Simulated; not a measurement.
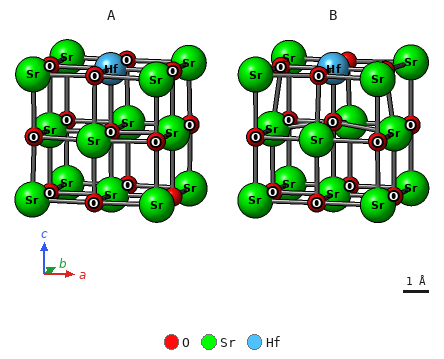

Two geometries of a defect cell of composition O₃₂Sr₃₁Hf (cell charge −1), drawn at one scale. One is the start of a relaxation, the other its converged end. A ball-and-stick model of the atoms within 5.0 Å of the atom that moves most (axes of the cell of the calculation (origin shifted)), seen slightly off an axis.

All numbers below come from DFT, PBEsol, PAW, plane waves. Settings: plane-wave cutoff 420 eV; k-point mesh 1 × 1 × 1; mesh shifted by (0.25, 0.25, 0.25); collinear spin; atoms relaxed in a fixed cell; force threshold 0.03 eV/Å; at most 80 steps.

Q: Which one is relaxed?

A: Structure B is the relaxed one. The atom that moves furthest is an O atom (0.42 Å along +c). Largest moves by element: O 0.42 Å, Sr 0.07 Å, Hf 0.03 Å. The cell stays as it was. Near-neighbour distances that change, for instance: O–Sr 2.532 → 2.941 Å, Hf–O 2.586 → 2.179 Å, Hf–O 2.556 → 2.177 Å, Hf–O 2.526 → 2.179 Å. Bond angles that change, for instance: Sr–O–Sr 178.7° → 163.5°, Sr–O–Hf 88.8° → 98.2°, Sr–O–Sr 91.0° → 81.7°. After 6 geometry steps the energy has fallen by 1.922 eV per cell of the calculation. Largest force component: 1.1 eV/Å at the start, 0.0098 eV/Å at the end. The program noted that the starting moments weren't kept.

Limits of the set-up: the cell is charged, on a uniform background, and energies carry no finite-size correction.

The PBEsol relaxation behind this (64 atoms in its input) needed 9.6 s on one NVIDIA GB200 GPU, with 8 threads of Arm Neoverse V2. Command: `dft run in.yaml --threads 8 --pin off --max-ram 118750MiB --runs-dir r --events-out ev --progress --plain --backend cuda --devices 0, --max-vram 170GiB`. The host was shared, so the time is rough. The program was a development build.
